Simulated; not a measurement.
# BeBr− (singlet): trial inputs and their diagnosis at distance Br1–Be2 = 3.034 Å

3 inputs are run for BeBr− (singlet) as typed; the log has to tell whether the result can be used and what must change.

Computed with an electronic-structure code, Gaussian basis. Level: the settings change from run to run.

34 further runs of the same task are left out: 10 for a known fault of the program, 17 that didn't finish, 7 set aside as unsound or not needed.

### Step 1. The geometry

The geometry derives from a PBE0/def2-TZVPD stationary point (not a proven minimum). One bond is set to the value named and the two fragments are kept rigid. No spin-orbit coupling is included. The filled d shell of Br may be among the frozen orbitals whatever the setting's name suggests; the logs give the count.

2 atoms, charge -1, spin multiplicity 1.

Atoms are counted from 1 here; the program's logs count them from 0.

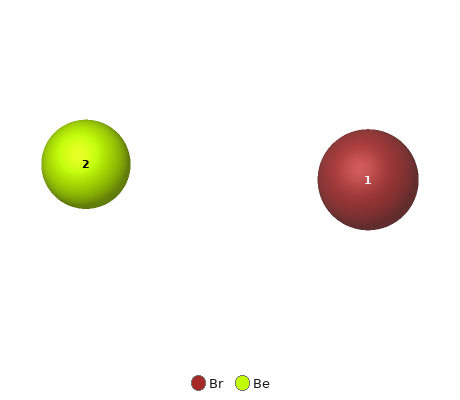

The geometry (bromine red, beryllium green); atoms are numbered from 1 in the order of the file.

Geometry (Å):

```xyz
2
BeBr
Br    0.00000    0.00000    0.00000
Be    0.00000    0.00000    3.03400
```

### Step 2. Input 1

File in.yaml:

```yaml
crystal:
  periodic: [false, false, false]
  atoms:
    - {symbol: Br, position_ang: [0.000000, 0.000000, 0.000000]}
    - {symbol: Be, position_ang: [0.000000, 0.000000, 3.034000]}
basis:
  gaussian: {orbitals: aug-cc-pVDZ}
total_charge: -1
magnetization: {spin_polarized: false, initial_magnetization: 1}
hamiltonian: {xc: hf, pseudopotentials: {relativity: none}}
output: {forces: true, orbitals: {seedname: orbitals}}
```

The run is started by

```console
$ dft run in.yaml --threads 1 --pin off --events-out ev --progress --plain --max-ram 2393MiB
```

Standard output:

```text
Error: a molecule whose nuclei and cores have a total charge of 39 cannot have a net charge of -1 together with 1 unpaired electrons
```

It took 0.07 s on 1 thread of Intel Xeon at 2.50GHz, shared host.

What is wrong: The run was refused. The number of unpaired electrons doesn't fit the electron count. To mend it, make charge and initial_magnetization agree.

### Step 3. Input 2

File in.yaml:

```yaml
crystal:
  periodic: [false, false, false]
  atoms:
    - {symbol: Br, position_ang: [0.000000, 0.000000, 0.000000]}
    - {symbol: Be, position_ang: [0.000000, 0.000000, 3.034000]}
basis:
  gaussian: {orbitals: x2c-TZVPPall}
total_charge: -1
magnetization: {spin_polarized: false, initial_magnetization: 1}
correlation: {method: ccsd, electrons: valence}
output: {forces: true}
```

Launched as before.

Standard output:

```text
Error: a molecule whose nuclei and cores have a total charge of 39 cannot have a net charge of -1 together with 1 unpaired electrons
```

Run time: 0.08 s. Hardware: 1 thread of Intel Xeon at 2.50GHz, shared host.

What is wrong: The run was refused. The number of unpaired electrons doesn't fit the electron count. Cure: make charge and initial_magnetization agree.

### Step 4. Input 3

File in.yaml:

```yaml
crystal:
  periodic: [false, false, false]
  atoms:
    - {symbol: Br, position_ang: [0.000000, 0.000000, 0.000000]}
    - {symbol: Be, position_ang: [0.000000, 0.000000, 3.034000]}
basis:
  gaussian: {orbitals: def2-mTZVP, fitting: {mean_field: def2-universal-jkfit}}
total_charge: -1
magnetization: {spin_polarized: false, initial_magnetization: 1}
hamiltonian: {xc: hf}
scf: {lower_state_search: off}
output: {orbitals: {seedname: orbitals}}
```

The command is unchanged.

Standard output:

```text
Error: a molecule whose nuclei and cores have a total charge of 39 cannot have a net charge of -1 together with 1 unpaired electrons
```

Run time: 0.06 s. Hardware: 1 thread of Intel Xeon at 2.50GHz, shared host.

Diagnosis: The run was refused. The number of unpaired electrons doesn't fit the electron count. Cure: make charge and initial_magnetization agree.

### Step 5. How the runs ended

```
input                      level    ended                                                            cause    time
    1             HF/aug-cc-pVDZ  refused  the number of unpaired electrons doesn't fit the electron count  0.07 s
    2  CCSD on ROHF/x2c-TZVPPall  refused  the number of unpaired electrons doesn't fit the electron count  0.08 s
    3              HF/def2-mTZVP  refused  the number of unpaired electrons doesn't fit the electron count  0.06 s
```

3 refused.
